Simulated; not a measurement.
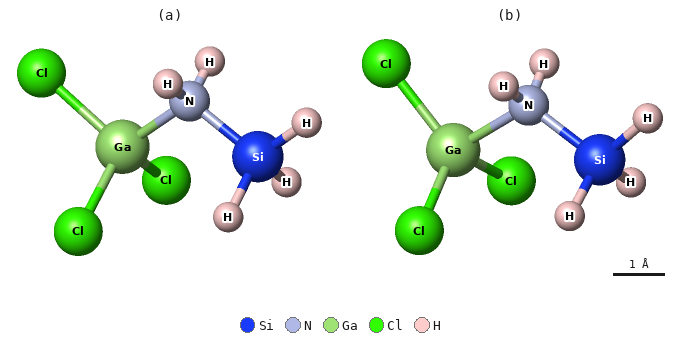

The structure of GaSiNH5Cl3 (coarse preliminary run) before (left) and after (right) a relaxation, at one scale.

A ball-and-stick model, seen at a tilt.

The start comes from a force field.

Computed with RKS PBE-D4/def2-SVP.

The input:
```yaml
crystal:
  periodic: [false, false, false]
  atoms:
    - {symbol: Si, position_ang: [-0.006900, -1.283100, 0.977200]}
    - {symbol: N, position_ang: [0.767400, -0.247000, -0.274500]}
    - {symbol: Ga, position_ang: [-0.368600, 1.241700, -0.778900]}
    - {symbol: Cl, position_ang: [-2.168600, 0.527500, -1.607100]}
    - {symbol: Cl, position_ang: [0.710400, 2.433200, -2.305600]}
    - {symbol: Cl, position_ang: [-0.733400, 2.519700, 0.996400]}
    - {symbol: H, position_ang: [0.832400, -2.369900, 1.335900]}
    - {symbol: H, position_ang: [-1.285600, -1.733900, 0.420600]}
    - {symbol: H, position_ang: [-0.313200, -0.408400, 2.204700]}
    - {symbol: H, position_ang: [1.678300, 0.101400, 0.141400]}
    - {symbol: H, position_ang: [0.953000, -0.838100, -1.089500]}
basis:
  gaussian: {orbitals: def2-SVP}
hamiltonian: {xc: pbe, dispersion: d4}
relax: {f_tol: 0.03, max_steps: 200}
```

Run as
```bash
dft run in.yaml --threads 4 --pin off --events-out ev --progress --plain --max-ram 11315MiB
```

Q: Describe what moved and what it gained.

A: The largest move after the best rigid fit is that of Cl5, 0.25 Å. Largest moves by element: Cl 0.25 Å, Ga 0.22 Å, H 0.13 Å, N 0.08 Å, Si 0.07 Å. Near-neighbour distances that change, for instance: N2–Ga3 1.939 → 2.098 Å, Si1–H7 1.419 → 1.501 Å, Ga3–Cl4 2.106 → 2.178 Å, Si1–H9 1.538 → 1.492 Å. Among the angles between lasting bonds that change: N2–Ga3–Cl4 110.0° → 101.0°, N2–Ga3–Cl5 107.9° → 99.3°, N2–Ga3–Cl6 109.3° → 100.9°. Over 4 geometry steps the energy falls by 52.8 kJ/mol. Largest force component: 2.9 eV/Å at the start, 0.011 eV/Å at the end. Cost: 14 s on 4 threads of Arm Neoverse V2, with other jobs on the host.
